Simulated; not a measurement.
# Stanene monolayer from above and from the side

Stanene monolayer; a = 4.644 Å in the plane. The picture shows the structure after relaxing cell and atoms with PBE with D3(BJ) dispersion.

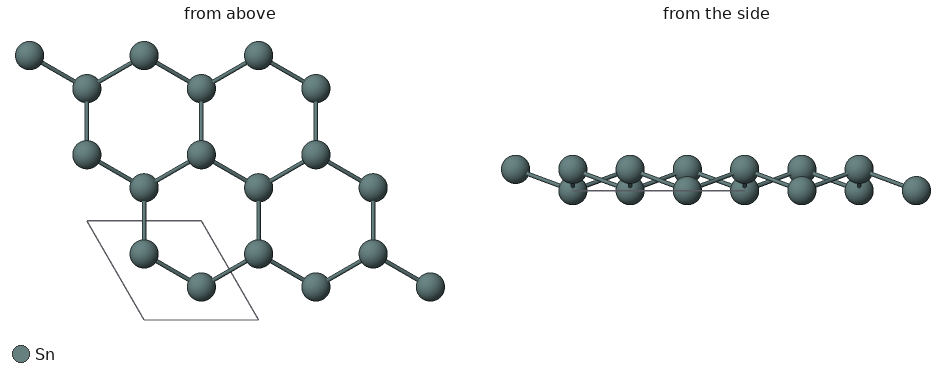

The atoms lie in two planes 0.86 Å apart, so the sheet is buckled. Around each Sn lie three Sn, in a flat triangle, 2.82 Å away.

The run (cell relaxation, PBE-D3(BJ), Sn, 2 atoms, k-mesh 12×12×1, cutoff 420 eV) took 31 s on 2 threads of Arm Neoverse V2, shared host.
